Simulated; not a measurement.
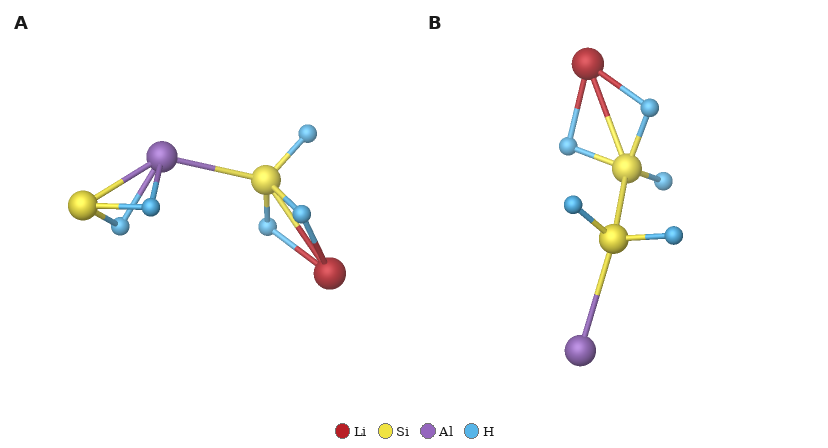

2 stationary structures of one formula. Charge +1, singlet. Geometries: PBE0-D4/def2-TZVP. Electronic energies: RHF-CCSD(T) (frozen core)/def2-TZVPP, without zero-point energy. No frequency run is at hand to confirm each as a minimum. Each is one conformer, not always the lowest.

Which structure is the most stable?

B is lowest; A lies 69.3 kJ/mol above it.

Give E(B) − E(A) in kJ/mol at these levels too: B3LYP-D4/def2-TZVPP; ωB97M-V/def2-TZVPP; PBE0-D4/def2-TZVPP; RHF-CCSD(T) (frozen core)/def2-TZVPP; PBE-D4/def2-TZVPP; r2SCAN-D4/def2-TZVPP; PBE0-D4/def2-TZVP.

```csv
level,E(B) − E(A) (kJ/mol)
B3LYP-D4/def2-TZVPP,−78.0
ωB97M-V/def2-TZVPP,−74.1
PBE0-D4/def2-TZVPP,−64.7
RHF-CCSD(T) (frozen core)/def2-TZVPP,−69.3
PBE-D4/def2-TZVPP,−52.3
r2SCAN-D4/def2-TZVPP,−48.6
PBE0-D4/def2-TZVP,−64.9
```

Time and hardware: 14 timed runs behind this (inputs of 9 atoms) took 2.9 s to 1.8 min of wall time each (median 6.3 s), on 2 threads of Arm Neoverse V2. The hosts were shared, and the program was a development build.
